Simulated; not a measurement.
ZnH$_{12}$Cl$_{2}$O$_{6}$: geometry relaxation (part 1 of 2)

ZnH$_{12}$Cl$_{2}$O$_{6}$ (disordered cell, 21 atoms in the cell), computed with DFT r2SCAN-D3(BJ), scalar-relativistic, plane waves, PAW, no spin polarisation.

The run did not end well. It belongs to a series of runs on one base structure; here: start relaxed. Figures and captions count atoms from 1; the log counts them from 0 in places.

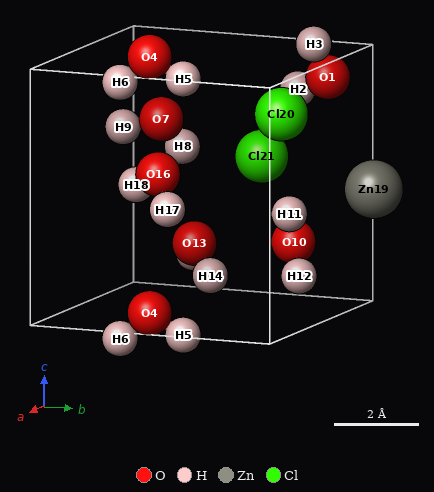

*The input geometry (spheres-only view of the cell of the calculation, seen slightly off an axis; atoms are numbered from 1 in the order of the input).*

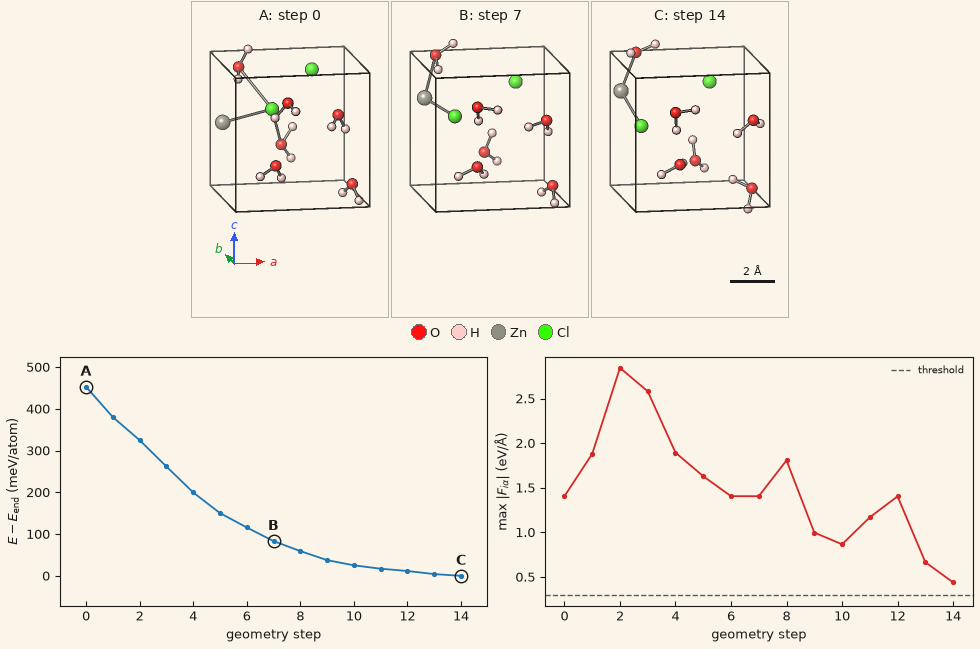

*Frames of the relaxation (ball-and-stick view of the cell of the calculation, seen slightly off an axis) above the curves, on which the letters mark them (the first geometry is step 0 here and step 1 in the log).*

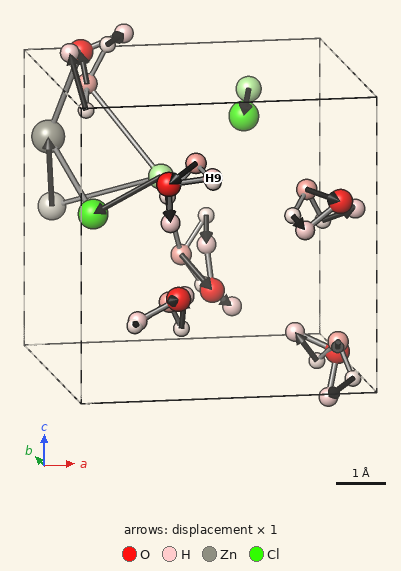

*Start (faint) and end (solid) with the displacements as black arrows, at true length (ball-and-stick view of the cell of the calculation, seen slightly off an axis).*

The relaxation stopped without meeting its thresholds, so the last structure isn't shown to be converged. After 14 geometry steps the energy has fallen by 453 meV per atom. The largest force component goes from 1.4 to 0.44 eV/Å. Cl21 moves most: 1.63 Å. By element the largest moves are Cl 1.63 Å, Zn 1.48 Å, H 1.24 Å, O 1.03 Å. The cell stays as it was. Distances before and after: O7–Zn19 3.220 → 2.020 Å, Zn19–Cl20 3.393 → 2.292 Å, O16–Zn19 3.196 → 2.276 Å, O1–Zn19 2.980 → 2.064 Å. New near contacts form: O1–Zn19 (2.98 → 2.06 Å), O7–Zn19 (3.22 → 2.02 Å), Zn19–Cl20 (3.39 → 2.29 Å), Zn19–Cl21 (3.01 → 2.27 Å). Among the angles that change: H11–O10–H12 104.0° → 106.6°. (Atoms are counted from 1 in the order of the input.)

These pictures come from the run below.

## Input
```yaml
crystal:
  lattice:
    - [6.265827, 0.0, 0.0]
    - [0.0, 6.265827, 0.0]
    - [0.0, 0.0, 6.265827]
  atoms:
    - { symbol: O, position: [0.1926229, 0.8960752, 0.8981521] }
    - { symbol: H, position: [0.1629168, 0.7572582, 0.83698] }
    - { symbol: H, position: [0.2561752, 0.8636852, 1.0352895] }
    - { symbol: O, position: [0.9617539, 0.4821593, 0.0773105] }
    - { symbol: H, position: [0.9129252, 0.6009299, -0.0087357] }
    - { symbol: H, position: [0.9903454, 0.370568, -0.0257651] }
    - { symbol: O, position: [0.4482172, 0.3099532, 0.7351503] }
    - { symbol: H, position: [0.362072, 0.3603541, 0.6171104] }
    - { symbol: H, position: [0.4780742, 0.1625592, 0.6993976] }
    - { symbol: O, position: [0.5097539, 0.8886658, 0.3088415] }
    - { symbol: H, position: [0.5982824, 0.9097281, 0.4337965] }
    - { symbol: H, position: [0.5935923, 0.9477954, 0.1932151] }
    - { symbol: O, position: [0.3790846, 0.418247, 0.2466335] }
    - { symbol: H, position: [0.4374597, 0.5096782, 0.1365093] }
    - { symbol: H, position: [0.2510068, 0.3598533, 0.1827514] }
    - { symbol: O, position: [0.8535521, 0.4703936, 0.5994291] }
    - { symbol: H, position: [0.9208978, 0.5389463, 0.4783517] }
    - { symbol: H, position: [0.7824073, 0.34763, 0.5380925] }
    - { symbol: Zn, position: [0.1037338, 0.0493624, 0.4568165] }
    - { symbol: Cl, position: [0.7478688, 0.940838, 0.8503519] }
    - { symbol: Cl, position: [0.4074228, 0.7120726, 0.6119327] }
basis:
  ecutwfc: 500.0
kpoints:
  mp_grid: { grid: [1, 1, 1] }
hamiltonian:
  xc: r2scan
  dispersion: d3bj
scf:
  occupations: { method: fermi_dirac, width: 0.02 }
  lower_state_search: "off"
relax:
  f_tol: 0.3
  max_steps: 15
  adjacent_minimum: "off"
output:
  write_density: true
  write_potential: true
  elf: true
  volumetric_format: npy
```

Command:
```bash
dft run input.yaml --threads 1 --pin off --max-ram 3072MiB --backend cpu --events-out ev --progress --plain --runs-dir out
```

## Output
```
Warning: the engine holds no damping parameters fitted to this dispersion correction and functional, so the run takes those fitted to r2scan beside the three-body term, which d3bj leaves out (hamiltonian.dispersion, under Limitations)
Engine: dft, aarch64-unknown-linux-gnu
Pseudopotentials: kind: paw
Pseudopotential: O, paw, valence charge 6, recommended cutoff 500 eV (meta_gga), O.paw
Pseudopotential: H, paw, valence charge 1, recommended cutoff 500 eV (meta_gga), H.paw
Pseudopotential: Zn, paw, valence charge 12, recommended cutoff 500 eV (meta_gga), Zn.paw
Pseudopotential: Cl, paw, valence charge 7, recommended cutoff 500 eV (meta_gga), Cl.paw
Functional definition: r2SCAN
  parameter k0 = 0.174
  parameter k1 = 0.065
  parameter a1 = 4.9479
  exchange = r2scan_x(k0 = k0, k1 = k1, a1 = a1)
  correlation = r2scan_c
Crystal: 21 atoms, lattice volume = 246.000 Å³
Basis set: ecut = 500 eV, 6235 PW (Γ), exchange–correlation on 192×192×192 points (64 copies of the dense FFT grid, shifted against one another)
Bands: 58, of which v1, the nominal top of the filled ones, is band 37 counted from 1 (36 counted from 0)
Symmetry: 1 space group operations
Space group: P1 (ITA 1), of the structure as read, at distance tolerance 6.3e-5 Å
k-points: 1
Non-local potential: O, projectors of the file, l = 0: 2, l = 1: 2, l = 2: 1
Non-local potential: H, projectors of the file, l = 0: 2, l = 1: 1
Non-local potential: Zn, projectors of the file, l = 0: 2, l = 1: 2, l = 2: 3, l = 3: 1
Non-local potential: Cl, projectors of the file, l = 0: 2, l = 1: 2, l = 2: 2
PAW form: soft (Blöchl's): semilocal exchange-correlation on the pseudo side does not see the compensation charge
PAW frozen core: O, regenerated for the run's functional (the file was generated under x = pbe(κ = 0.804, μ = 0.2195149727645171), c = pbe(β = 0.06672455060314922))
PAW frozen core: Zn, regenerated for the run's functional (the file was generated under x = pbe(κ = 0.804, μ = 0.2195149727645171), c = pbe(β = 0.06672455060314922))
PAW frozen core: Cl, regenerated for the run's functional (the file was generated under x = pbe(κ = 0.804, μ = 0.2195149727645171), c = pbe(β = 0.06672455060314922))
PAW one-centre angular grid: O, 302 points (default); XC on 160 Gauss nodes
PAW one-centre angular grid: H, 302 points (default); XC on 160 Gauss nodes
PAW one-centre angular grid: Zn, 590 points (default); XC on 261 of its mesh's 2673 points in the sphere
PAW one-centre angular grid: Cl, 302 points (default); XC on 160 Gauss nodes
Initial density: superposition of atomic densities (neutral atoms: chi_scale 0, normalization atom), corrected by the library's trained network
Initial wavefunctions: pseudopotential atomic-orbital guess
Functional: x = r2scan, c = r2scan; τ floored in thin density (d = 2e-4 eV/Å³)
SCF iter   1: F=-9090.399254 eV  HF=-9093.401713 eV  |F-HF|=3.00e0  |Δ(HF+E_count)|=         —  Δρ=2.54e-2  dr2=3.57e0  dr2_τ=1.10e0  ethr=1.77e-3  ⟨swp⟩=6.0  Hψ=269  notcnv=0  defer=8
preconditioner: auto → Resta (q_TF=auto, 2.233 Å⁻¹)  ε∞=2.6  [insulator: Δε(μ)=0.242 eV  Ē_g=16.140 eV  σ=0.020 eV  W_gap=1.00  n_scr=32 (ndim 8)  ℏωp=20.4 eV  f_vac=0.135  D(μ)=0.47/eV (n_scr^D=0)  ε∞_Penn≈2.6]
SCF iter   2: F=-9088.162596 eV  HF=-9093.771085 eV  |F-HF|=5.61e0  |Δ(HF+E_count)|=   3.69e-1  Δρ=4.22e-2  dr2=6.61e0  dr2_τ=3.13e-1  ethr=1.77e-3  ⟨swp⟩=3.0  Hψ=106  notcnv=0  defer=16
preconditioner: auto → LDOS  [insulator: Δε(μ)=0.191 eV  Ē_g=16.077 eV  σ=0.020 eV  W_gap=0.98  n_scr=32 (ndim 8)  ℏωp=20.4 eV  f_vac=0.138  D(μ)=1.67/eV (n_scr^D=6)  ε∞_Penn≈2.6  β→1.0]
SCF iter   3: F=-9090.661423 eV  HF=-9093.012720 eV  |F-HF|=2.35e0  |Δ(HF+E_count)|=   7.58e-1  Δρ=2.26e-2  dr2=2.90e0  dr2_τ=6.15e-2  ethr=1.77e-3  ⟨swp⟩=2.0  Hψ=75  notcnv=0  defer=16
SCF iter   4: F=-9091.432166 eV  HF=-9092.770791 eV  |F-HF|=1.34e0  |Δ(HF+E_count)|=   2.42e-1  Δρ=1.97e-2  dr2=1.64e0  dr2_τ=3.67e-2  ethr=1.77e-3  ⟨swp⟩=2.0  Hψ=75  notcnv=0  defer=16
SCF iter   5: F=-9090.745885 eV  HF=-9092.862954 eV  |F-HF|=2.12e0  |Δ(HF+E_count)|=   9.22e-2  Δρ=2.21e-2  dr2=2.72e0  dr2_τ=4.93e-2  ethr=1.77e-3  ⟨swp⟩=2.0  Hψ=50  notcnv=0  defer=16
SCF iter   6: F=-9092.541776 eV  HF=-9092.692294 eV  |F-HF|=1.51e-1  |Δ(HF+E_count)|=   1.71e-1  Δρ=9.16e-3  dr2=2.24e-1  dr2_τ=4.21e-3  ethr=1.77e-3  ⟨swp⟩=2.0  Hψ=75  notcnv=0  defer=16
SCF iter   7: F=-9092.097677 eV  HF=-9092.700409 eV  |F-HF|=6.03e-1  |Δ(HF+E_count)|=   8.12e-3  Δρ=1.13e-2  dr2=7.51e-1  dr2_τ=1.34e-2  ethr=3.03e-4  ⟨swp⟩=2.0  Hψ=50  notcnv=0  defer=16  recentre
SCF iter   8: F=-9092.381741 eV  HF=-9092.692717 eV  |F-HF|=3.11e-1  |Δ(HF+E_count)|=   7.69e-3  Δρ=9.62e-3  dr2=4.03e-1  dr2_τ=6.66e-3  ethr=3.03e-4  ⟨swp⟩=2.0  Hψ=47  notcnv=0  defer=16
SCF iter   9: F=-9091.457437 eV  HF=-9092.737740 eV  |F-HF|=1.28e0  |Δ(HF+E_count)|=   4.50e-2  Δρ=1.82e-2  dr2=1.64e0  dr2_τ=2.69e-2  ethr=3.03e-4  ⟨swp⟩=2.0  Hψ=75  notcnv=0  defer=16  recentre
SCF iter  10: F=-9092.130660 eV  HF=-9092.699185 eV  |F-HF|=5.69e-1  |Δ(HF+E_count)|=   3.86e-2  Δρ=1.14e-2  dr2=7.21e-1  dr2_τ=1.06e-2  ethr=3.03e-4  ⟨swp⟩=1.0  Hψ=46  notcnv=0  defer=16
SCF iter  11: F=-9092.660969 eV  HF=-9092.682930 eV  |F-HF|=2.20e-2  |Δ(HF+E_count)|=   1.63e-2  Δρ=2.33e-3  dr2=2.74e-2  dr2_τ=6.40e-4  ethr=3.03e-4  ⟨swp⟩=1.0  Hψ=46  notcnv=0  defer=16
SCF iter  12: F=-9092.623721 eV  HF=-9092.684256 eV  |F-HF|=6.05e-2  |Δ(HF+E_count)|=   1.33e-3  Δρ=3.67e-3  dr2=7.64e-2  dr2_τ=8.88e-4  ethr=3.70e-5  ⟨swp⟩=2.0  Hψ=46  notcnv=0  defer=16  recentre
SCF iter  13: F=-9092.632775 eV  HF=-9092.684019 eV  |F-HF|=5.12e-2  |Δ(HF+E_count)|=   2.37e-4  Δρ=3.83e-3  dr2=6.42e-2  dr2_τ=1.25e-3  ethr=3.70e-5  ⟨swp⟩=1.0  Hψ=42  notcnv=0  defer=16
SCF iter  14: F=-9092.667754 eV  HF=-9092.682840 eV  |F-HF|=1.51e-2  |Δ(HF+E_count)|=   1.18e-3  Δρ=2.14e-3  dr2=1.85e-2  dr2_τ=2.16e-4  ethr=3.70e-5  ⟨swp⟩=1.0  Hψ=42  notcnv=0  defer=16
SCF iter  15: F=-9092.672499 eV  HF=-9092.682518 eV  |F-HF|=1.00e-2  |Δ(HF+E_count)|=   3.22e-4  Δρ=1.51e-3  dr2=1.23e-2  dr2_τ=2.22e-4  ethr=2.50e-5  ⟨swp⟩=1.0  Hψ=67  notcnv=0  defer=16
SCF iter  16: F=-9092.675179 eV  HF=-9092.682190 eV  |F-HF|=7.01e-3  |Δ(HF+E_count)|=   3.28e-4  Δρ=1.19e-3  dr2=8.47e-3  dr2_τ=5.10e-5  ethr=1.66e-5  ⟨swp⟩=1.0  Hψ=42  notcnv=0  defer=16
SCF iter  17: F=-9092.678817 eV  HF=-9092.681811 eV  |F-HF|=2.99e-3  |Δ(HF+E_count)|=   3.79e-4  Δρ=7.24e-4  dr2=3.64e-3  dr2_τ=3.74e-5  ethr=1.14e-5  ⟨swp⟩=1.0  Hψ=42  notcnv=0  defer=16
SCF iter  18: F=-9092.681060 eV  HF=-9092.681662 eV  |F-HF|=6.02e-4  |Δ(HF+E_count)|=   1.49e-4  Δρ=3.88e-4  dr2=7.56e-4  dr2_τ=2.05e-5  ethr=4.92e-6  ⟨swp⟩=2.0  Hψ=45  notcnv=0  defer=16
SCF iter  19: F=-9092.681495 eV  HF=-9092.681629 eV  |F-HF|=1.34e-4  |Δ(HF+E_count)|=   3.28e-5  Δρ=2.31e-4  dr2=1.92e-4  dr2_τ=4.40e-6  ethr=1.02e-6  ⟨swp⟩=2.0  Hψ=51  notcnv=0  defer=16
SCF iter  20: F=-9092.681249 eV  HF=-9092.681642 eV  |F-HF|=3.93e-4  |Δ(HF+E_count)|=   1.29e-5  Δρ=3.27e-4  dr2=4.93e-4  dr2_τ=8.69e-6  ethr=2.59e-7  ⟨swp⟩=2.0  Hψ=43  notcnv=0  defer=16  recentre
SCF iter  21: F=-9092.681591 eV  HF=-9092.681636 eV  |F-HF|=4.47e-5  |Δ(HF+E_count)|=   5.86e-6  Δρ=1.31e-4  dr2=5.53e-5  dr2_τ=1.22e-6  ethr=1.35e-7  ⟨swp⟩=11.0  Hψ=432  notcnv=0
SCF iter  22: F=-9092.681602 eV  HF=-9092.681633 eV  |F-HF|=3.08e-5  |Δ(HF+E_count)|=   2.88e-6  Δρ=1.07e-4  dr2=3.69e-5  dr2_τ=6.79e-7  ethr=7.47e-8  ⟨swp⟩=11.0  Hψ=395  notcnv=0
SCF iter  23: F=-9092.681609 eV  HF=-9092.681631 eV  |F-HF|=2.15e-5  |Δ(HF+E_count)|=   2.61e-6  Δρ=1.09e-4  dr2=2.90e-5  dr2_τ=6.29e-7  ethr=4.99e-8  ⟨swp⟩=11.0  Hψ=395  notcnv=0
[...]
  greatest PAW one-centre occupation: 0.987 electrons in one spin orbital (limit 2), on the Zn atom at site 18 (counted from 0), in its partial waves of l = 2
relax step   1: F+E_penalty+E_count = -9092.68161538 eV  Δ(F+E_penalty+E_count) = +0.000e0 eV  max|allowed force component| = 1.405e0 eV/Å  Δτ_max = 0.0000 Å  (24 SCF iters, dr2 threshold 1.00e-4 eV, accepted)
Initial density: handed on by an earlier stage of this run
Initial wavefunctions: those handed on with the density
preconditioner: auto → Resta (q_TF=auto, 2.233 Å⁻¹)  ε∞=2.6  [insulator: Δε(μ)=0.735 eV  Ē_g=16.075 eV  σ=0.020 eV  W_gap=1.00  n_scr=32 (ndim 8)  ℏωp=20.4 eV  f_vac=0.132  D(μ)=0.00/eV (n_scr^D=0)  ε∞_Penn≈2.6]
preconditioner: auto → LDOS  [insulator: Δε(μ)=0.189 eV  Ē_g=16.082 eV  σ=0.020 eV  W_gap=0.98  n_scr=32 (ndim 8)  ℏωp=20.4 eV  f_vac=0.135  D(μ)=1.73/eV (n_scr^D=6)  ε∞_Penn≈2.6  β→1.0]
  greatest PAW one-centre occupation: 0.988 electrons in one spin orbital (limit 2), on the Zn atom at site 18 (counted from 0), in its partial waves of l = 2
relax step   2: F+E_penalty+E_count = -9094.20631206 eV  Δ(F+E_penalty+E_count) = -1.525e0 eV  max|allowed force component| = 1.880e0 eV/Å  Δτ_max = 0.1947 Å  (16 SCF iters, dr2 threshold 1.00e-4 eV, accepted)
preconditioner: auto → Resta (q_TF=auto, 2.233 Å⁻¹)  ε∞=2.6  [insulator: Δε(μ)=0.993 eV  Ē_g=16.168 eV  σ=0.020 eV  W_gap=1.00  n_scr=32 (ndim 8)  ℏωp=20.4 eV  f_vac=0.148  D(μ)=0.00/eV (n_scr^D=0)  ε∞_Penn≈2.6]
  greatest PAW one-centre occupation: 0.989 electrons in one spin orbital (limit 2), on the Zn atom at site 18 (counted from 0), in its partial waves of l = 2
relax step   3: F+E_penalty+E_count = -9095.36551482 eV  Δ(F+E_penalty+E_count) = -1.159e0 eV  max|allowed force component| = 2.844e0 eV/Å  Δτ_max = 0.1937 Å  (8 SCF iters, dr2 threshold 1.00e-4 eV, accepted)
preconditioner: auto → Resta (q_TF=auto, 2.233 Å⁻¹)  ε∞=2.6  [insulator: Δε(μ)=1.400 eV  Ē_g=16.358 eV  σ=0.020 eV  W_gap=1.00  n_scr=32 (ndim 8)  ℏωp=20.4 eV  f_vac=0.169  D(μ)=0.00/eV (n_scr^D=0)  ε∞_Penn≈2.6]
relax step   4: F+E_penalty+E_count = -9096.69031642 eV  Δ(F+E_penalty+E_count) = -1.325e0 eV  max|allowed force component| = 2.581e0 eV/Å  Δτ_max = 0.1950 Å  (7 SCF iters, dr2 threshold 1.00e-4 eV, accepted)
preconditioner: auto → Resta (q_TF=auto, 2.233 Å⁻¹)  ε∞=2.5  [insulator: Δε(μ)=2.284 eV  Ē_g=16.627 eV  σ=0.020 eV  W_gap=1.00  n_scr=32 (ndim 8)  ℏωp=20.4 eV  f_vac=0.182  D(μ)=0.00/eV (n_scr^D=0)  ε∞_Penn≈2.5]
relax step   5: F+E_penalty+E_count = -9097.99435080 eV  Δ(F+E_penalty+E_count) = -1.304e0 eV  max|allowed force component| = 1.893e0 eV/Å  Δτ_max = 0.1950 Å  (7 SCF iters, dr2 threshold 1.00e-4 eV, accepted)
preconditioner: auto → Resta (q_TF=auto, 2.233 Å⁻¹)  ε∞=2.5  [insulator: Δε(μ)=2.858 eV  Ē_g=16.805 eV  σ=0.020 eV  W_gap=1.00  n_scr=32 (ndim 8)  ℏωp=20.4 eV  f_vac=0.189  D(μ)=0.00/eV (n_scr^D=0)  ε∞_Penn≈2.5]
relax step   6: F+E_penalty+E_count = -9099.03314077 eV  Δ(F+E_penalty+E_count) = -1.039e0 eV  max|allowed force component| = 1.629e0 eV/Å  Δτ_max = 0.1988 Å  (7 SCF iters, dr2 threshold 1.00e-4 eV, accepted)
preconditioner: auto → Resta (q_TF=auto, 2.233 Å⁻¹)  ε∞=2.5  [insulator: Δε(μ)=3.482 eV  Ē_g=16.874 eV  σ=0.020 eV  W_gap=1.00  n_scr=32 (ndim 8)  ℏωp=20.4 eV  f_vac=0.198  D(μ)=0.00/eV (n_scr^D=0)  ε∞_Penn≈2.5]
relax step   7: F+E_penalty+E_count = -9099.75565920 eV  Δ(F+E_penalty+E_count) = -7.225e-1 eV  max|allowed force component| = 1.405e0 eV/Å  Δτ_max = 0.1998 Å  (7 SCF iters, dr2 threshold 1.00e-4 eV, accepted)
preconditioner: auto → Resta (q_TF=auto, 2.233 Å⁻¹)  ε∞=2.5  [insulator: Δε(μ)=3.879 eV  Ē_g=16.907 eV  σ=0.020 eV  W_gap=1.00  n_scr=32 (ndim 8)  ℏωp=20.4 eV  f_vac=0.203  D(μ)=0.00/eV (n_scr^D=0)  ε∞_Penn≈2.5]
```

The r2SCAN-D3(BJ) relaxation behind this (21 atoms in its input) lasted 5.3 min of wall time on one thread of Arm Neoverse V2, with a peak memory of 0.81 GiB. The host was shared with other jobs. The program was a development build.
